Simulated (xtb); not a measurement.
# GFN0-xTB run of C2H4BrCl (1-bromo-1-chloroethane)

What is the electronic atomisation energy of C2H4BrCl (1-bromo-1-chloroethane) at GFN0-xTB? 

The results are computed with xtb 6.7.1.

12 further runs of the same task are left out: 12 set aside as unsound or not needed.

**1. The system as given**

C2H4BrCl has 8 atoms, charge 0, and is taken as a singlet. SMILES: `CC(Cl)Br`. The shape is that of a PBE0-D4/def2-TZVP optimisation.

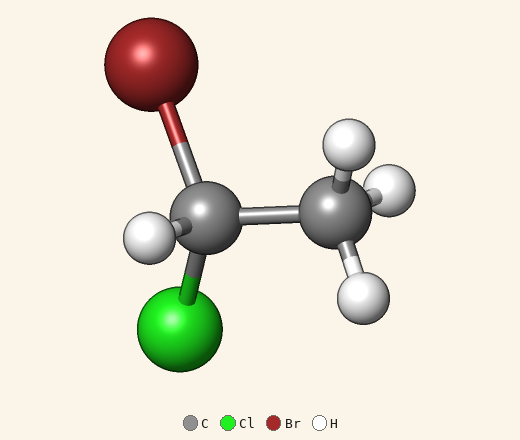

Viewed from a chosen angle; carbon grey, chlorine green, bromine red, hydrogen white.

**2. Energy and gradient at GFN0-xTB**

struc.xyz reads:

```xyz
8

C      0.165300     0.812500     0.022800
C     -0.091600    -0.665200     0.116100
Cl     1.308100    -1.595600    -0.439400
Br    -1.682700    -1.150500    -0.897800
H      0.352400     1.105700    -1.010200
H     -0.699500     1.363100     0.396600
H      1.039500     1.067300     0.626000
H     -0.299600    -0.994300     1.130100
```

Run with:

```sh
$ xtb struc.xyz --grad --gfn 0 --json > struc.out 2> xtb.err
```

Log:

```text
* xtb version 6.7.1
[...]
          :  # basis functions                  36          :
[...]
          :  # electrons                        26          :
[...]
 Zeroth order Hamiltonian       ...        0 min,  0.000 sec ( 12.967%)
[...]
         ::                     SUMMARY                     ::
         :::::::::::::::::::::::::::::::::::::::::::::::::::::
         :: total energy             -14.385307899754 Eh    ::
         :: gradient norm              0.013498333258 Eh/a0 ::
         :: HOMO-LUMO gap              4.510208901158 eV    ::
         ::.................................................::
         :: H0 energy                -14.450847852391 Eh    ::
         :: repulsion energy           0.100025281541 Eh    ::
         :: electrostat energy        -0.032482724209 Eh    ::
         :: -> Gsolv                   0.000000000000 Eh    ::
         ::    -> Gsasa                0.000000000000 Eh    ::
         ::    -> Gshift               0.000000000000 Eh    ::
         :: dispersion energy         -0.002002604694 Eh    ::
         :: short-range corr.          0.000000000000 Eh    ::
         :: add. restraining           0.000000000000 Eh    ::
         :: total charge               0.000000000000 e     ::
         :::::::::::::::::::::::::::::::::::::::::::::::::::::
[...]
        13        2.0000           -0.4179360             -11.3726 (HOMO)
        14                         -0.2521889              -6.8624 (LUMO)
[...]
     #   Z          covCN         q      C6AA      α(0)
     1   6 C        3.861    -0.417    33.109     8.284
     2   6 C        3.705     0.219    19.363     6.364
     3  17 Cl       1.121    -0.160   102.179    15.452
     4  35 Br       1.191    -0.231   187.037    22.066
     5   1 H        0.925     0.186     1.175     1.695
     6   1 H        0.924     0.167     1.280     1.769
     7   1 H        0.924     0.161     1.317     1.795
     8   1 H        0.927     0.075     2.034     2.230
[...]
     #   Z sym  total        # sym  WBO       # sym  WBO       # sym  WBO
 ---------------------------------------------------------------------------
     1   6 C    3.979 --     2 C    1.011     5 H    0.976     6 H    0.974
                             7 H    0.973
     2   6 C    3.895 --     1 C    1.011     4 Br   0.984     8 H    0.959
                             3 Cl   0.950
     3  17 Cl   1.081 --     2 C    0.950
     4  35 Br   1.128 --     2 C    0.984
     5   1 H    0.985 --     1 C    0.976
     6   1 H    0.982 --     1 C    0.974
     7   1 H    0.985 --     1 C    0.973
     8   1 H    0.996 --     2 C    0.959
 ---------------------------------------------------------------------------
[...]
          | TOTAL ENERGY              -14.385307899754 Eh   |
          | GRADIENT NORM               0.013498333258 Eh/α |
          | HOMO-LUMO GAP               4.510208901158 eV   |
           -------------------------------------------------
[...]
```

Standard error:

```text
normal termination of xtb
```

It took 0.034 s on 1 thread of Intel Xeon Platinum 8375C at 2.90GHz (Ice Lake), shared host.

**3. The Br atom: the energy at GFN0-xTB**

.CHRG reads:

```
0
```

.UHF reads:

```
1
```

coord reads:

```
$coord
      0.000000000000      0.000000000000      0.000000000000  br
$end
```

Run the same way, it converges to -3.60154 Eh (log not shown).

**4. The C atom: a single-point energy at GFN0-xTB**

geom.xyz reads:

```xyz
1
start
C      0.00000     0.00000     0.00000
```

Run the same way, it converges to -1.87986 Eh (log not shown).

**5. The Cl atom: the energy at GFN0-xTB**

.CHRG is that of step 3.

.UHF is that of step 3.

mol.coord reads:

```
$coord
      0.000000000000      0.000000000000      0.000000000000  cl
$end
```

Run the same way, it converges to -4.20497 Eh (log not shown).

**6. The H atom: a single-point energy at GFN0-xTB**

xcontrol reads:

```
$chrg 0
$spin 1
$end
```

coord reads:

```
$coord
      0.000000000000      0.000000000000      0.000000000000  h
$end
```

Run the same way, it converges to -0.43814 Eh (log not shown).

**7. Summary of results**

At GFN0-xTB:

| quantity | value |
| --- | --- |
| molecule: total energy | -14.38531 Eh |
| molecule: dipole moment | 2.19 D |
| molecule: HOMO energy | -11.37 eV |
| molecule: LUMO energy | -6.86 eV |
| molecule: HOMO–LUMO gap | 4.51 eV |
| molecule: dispersion energy | -5.26 kJ/mol |
| molecule: largest force on an atom | 0.331 eV/Å |
| molecule: mean polarisability (D4 model) | 59.7 bohr³ |
| Br atom: total energy | -3.60154 Eh |
| Br atom: dipole moment | 0.00 D |
| Br atom: HOMO energy (partly filled) | -11.63 eV |
| Br atom: LUMO energy | -1.16 eV |
| Br atom: mean polarisability (D4 model) | 20.8 bohr³ |
| C atom: total energy | -1.87986 Eh |
| C atom: dipole moment | 0.00 D |
| C atom: HOMO energy (partly filled) | -9.80 eV |
| C atom: LUMO energy | -9.80 eV |
| C atom: mean polarisability (D4 model) | 12.3 bohr³ |
| Cl atom: total energy | -4.20497 Eh |
| Cl atom: dipole moment | 0.00 D |
| Cl atom: HOMO energy (partly filled) | -12.37 eV |
| Cl atom: LUMO energy | -1.90 eV |
| Cl atom: mean polarisability (D4 model) | 14.7 bohr³ |
| H atom: total energy | -0.43814 Eh |
| H atom: dipole moment | 0.00 D |
| H atom: HOMO energy (partly filled) | -11.92 eV |
| electronic atomisation energy | 29.021 eV |

In words: The method runs without spin polarisation, so open shells lack the exchange term that lowers high spin: such energies come out too high. The largest force (molecule) is 0.33 eV/Å: the shape isn't a stationary point for this species at this level. Taking the molecule apart into free atoms costs 29.02 eV (2800 kJ/mol), before zero-point energy and without spin-orbit coupling. Tight-binding and semi-empirical models aren't fitted to free atoms, so this value can be far from the true one.
